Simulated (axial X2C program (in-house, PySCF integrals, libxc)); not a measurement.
# RaMo: relativistic diatomic calculation

RaMo, single determinant with Ω = 3. Computed at this level: PBE0, two-component X2C with atomic mean-field Coulomb and Gaunt terms, Ra dyall-v2z, Mo dyall-v2z (cores contracted) (axial X2C program (in-house, PySCF integrals, libxc)).

## Results in brief

| quantity | value |
| --- | --- |
| outcome | converged |
| bond length rₑ | 3.662 Å |
| ωₑ | 67.39 cm⁻¹ |
| energy at the minimum | −29045.80805 hartree |
| depth below the fragments | 0.44 eV |
| hardware | 1 thread of Arm Neoverse N1, 90 GiB of memory available, shared host |
| wall time | 30 s |

## Input
```
{"zs": [88, 42], "q": 0, "bas": ["dyall-v2z", "dyall-v2z"], "levels": ["PBE0", "HF", "PBE", "PBEsol"], "cc": false, "r0": 3.39, "npts": 10, "nst": 2, "ntry": 6}
```

The line is the task of a batch: nuclear charges, charge, bases, the levels to run, a first guess of the distance and further settings. This report covers PBE0 with spin-orbit coupling. The log is that of the reference distance 3.683 Å, started from orbitals converged before.

The run was one of a batch that the task file lists, launched with:
```bash
python <driver script> task.json out
```

## The program's output
```
two-component X2C + atomic mean field  PBE0
basis functions 231  fitting functions 1325  grid points 5807
iter        total energy     max residual
   1     -29045.808042503     2.03e-06
   2     -29045.808042504     2.92e-06
converged
one-electron -40625.78178211  Coulomb 11649.21934752  exact exchange -140.91772773  xc functional -431.45354957  nuclear repulsion 531.04506423  atomic mean-field constant -27.91939485
```

## The points of the curve

```csv
R (Å),E (hartree),"dipole (D; origin at the first atom, positive when the second is positive)",highest filled (eV),lowest empty (eV)
3.204,−29045.801111,−1.51,−3.39,−1.57
3.352,−29045.805306,−1.63,−3.43,−1.58
3.462,−29045.807034,−1.72,−3.46,−1.60
3.572,−29045.807869,−1.80,−3.49,−1.62
3.683,−29045.808043,−1.86,−3.52,−1.63
3.812,−29045.807644,−1.91,−3.56,−1.65
3.941,−29045.806802,−1.94,−3.59,−1.67
4.106,−29045.805338,−1.92,−3.63,−1.69
4.309,−29045.803292,−1.84,−3.67,−1.69
4.604,−29045.800364,−1.62,−3.72,−1.69
```

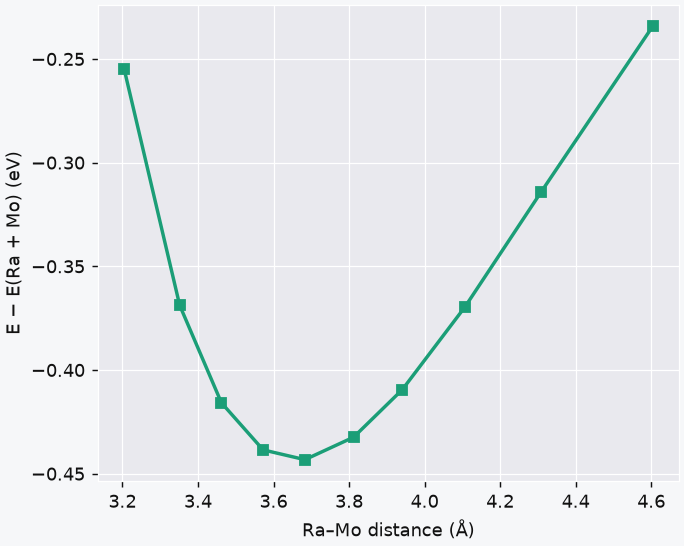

Fig. 1: Energy at 10 bond lengths, for one set of occupations held fixed; the line joins the points. A polynomial of degree 6 through 9 points gives rₑ = 3.662 Å, ωₑ = 67.39 cm⁻¹, ωₑxₑ = 0.24 cm⁻¹ and Bₑ = 0.01840 cm⁻¹. The minimum lies 0.44 eV below Ra + Mo, each computed as one determinant at the same level.

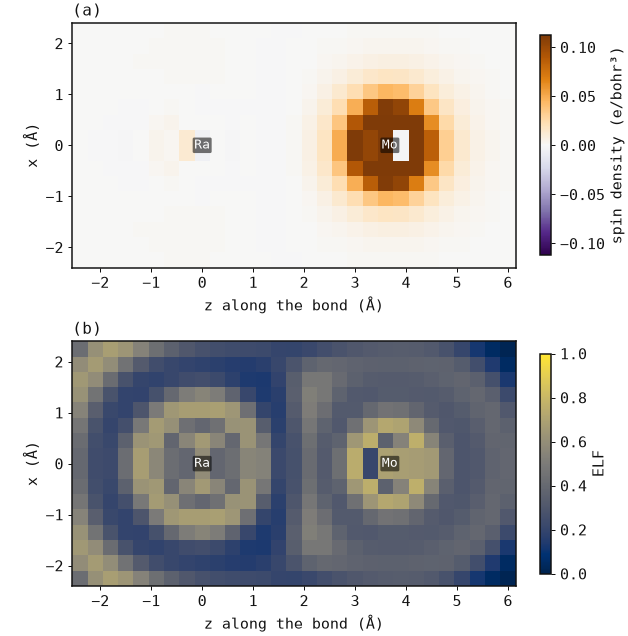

Fig. 2: (a) spin density; (b) electron localisation function, in a plane that holds the axis, at 3.68 Å, on points 0.3 Å apart (one half computed, the other mirrored); the structure near the nuclei is finer than these points.

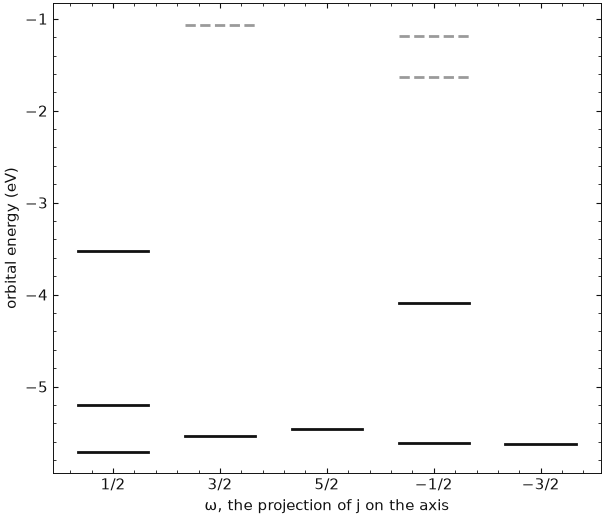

Fig. 3: Orbital energies near the frontier at 3.68 Å, filled (solid) and empty (dashed). The highest filled spinor (1/2; 58 % Ra s, 14 % Mo p) lies at −3.52 eV, the lowest empty one (−1/2; 35 % Ra p, 27 % Mo s) at −1.63 eV.
